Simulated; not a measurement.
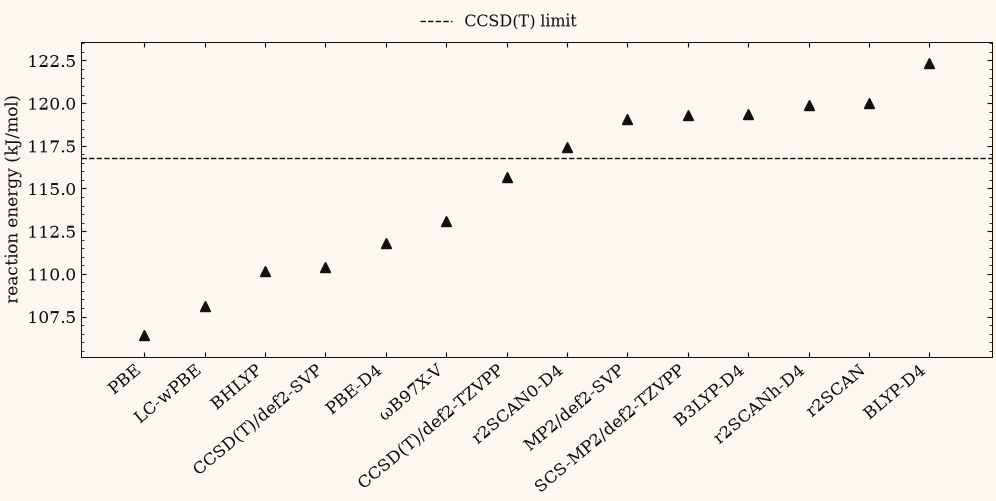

Electronic reaction energy of CH₅AlOS (C[O][AlH][SH]) + H₂ ([H][H]) → AlH₃S ([AlH2][SH]) + CH₄O (CO) (SMILES in brackets) at several levels (functionals in def2-TZVPP unless a basis is named), isolated molecules at PBE0-D4 triple-zeta geometries, minima by their frequencies, no zero-point or thermal terms. The line is frozen-core CCSD(T) at the basis limit (MP2 extrapolated from triple and quadruple zeta, plus CCSD(T) less MP2 in a smaller set). No dispersion term is added to PBE, LC-wPBE, BHLYP and r2SCAN. The distance of CCSD(T)/def2-SVP, CCSD(T)/def2-TZVPP, MP2/def2-SVP and SCS-MP2/def2-TZVPP to the limit includes basis error.

> What range do the values span, the line included?

From 106.4 kJ/mol (PBE) to 122.3 kJ/mol (BLYP-D4).

> Which level comes closest to the line (CCSD(T) limit), and which misses most?

Closest r2SCAN0-D4 (117.4 kJ/mol), against 116.8 kJ/mol; farthest PBE (106.4 kJ/mol).

Note: one conformer of each flexible molecule.
